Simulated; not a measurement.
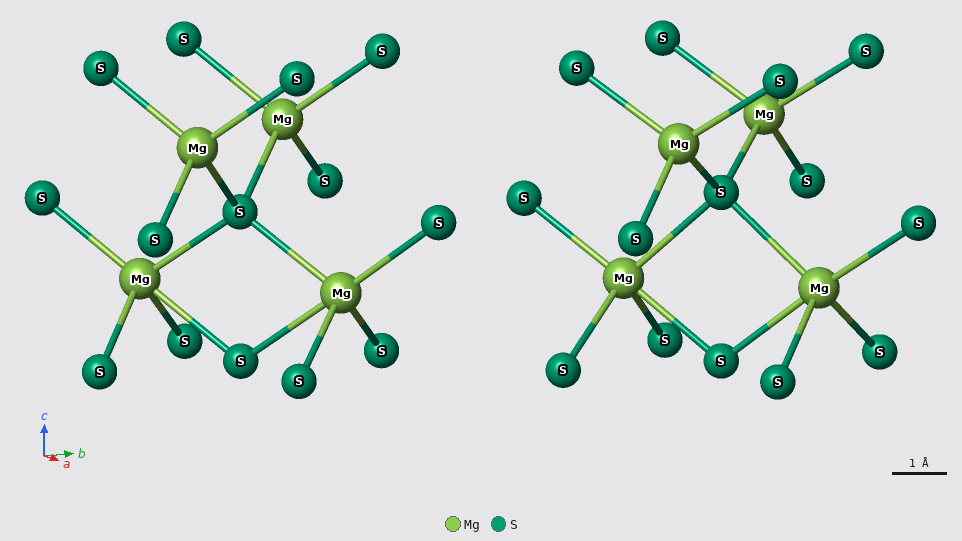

Two geometries of a defect cell of composition Mg₃₂S₃₃ (cell charge −1), drawn at one scale. One is the start of a relaxation, the other its converged end. The picture is a ball-and-stick view of the atoms within 4.2 Å of the atom that moves most (axes of the cell of the calculation (origin shifted)), seen slightly off an axis.

Method: DFT, PBEsol, PAW, plane waves. Settings: plane-wave cutoff 420 eV; k-point mesh 1 × 1 × 1; mesh shifted by (0.25, 0.25, 0.25); collinear spin; atoms relaxed in a fixed cell; force threshold 0.03 eV/Å; at most 80 steps.

Question: Which geometry has the lower energy?

Answer: The right one is the relaxed one. The energy falls by 1.879 eV per cell of the calculation in 6 geometry steps. The largest force component goes from 2 to 0.0078 eV/Å. The largest move is that of an S atom, 0.37 Å along +c. By element the largest moves are S 0.37 Å, Mg 0.24 Å. The lattice vectors keep their values. Among the contacts that change: S–S 2.793 → 3.161 Å, S–S 2.832 → 3.162 Å, Mg–S 2.412 → 2.625 Å, Mg–S 2.409 → 2.554 Å. Bond angles that change, for instance: Mg–S–Mg 111.4° → 96.7°, S–Mg–S 108.5° → 122.1°, Mg–S–Mg 107.2° → 119.8°. The run took 28 s on 1 × NVIDIA H100 80GB HBM3 with 4 threads of AMD EPYC 7R13 Processor, peak memory 1.6 GiB.

Limits of the set-up: the cell is charged, on a uniform background, and energies carry no finite-size correction.
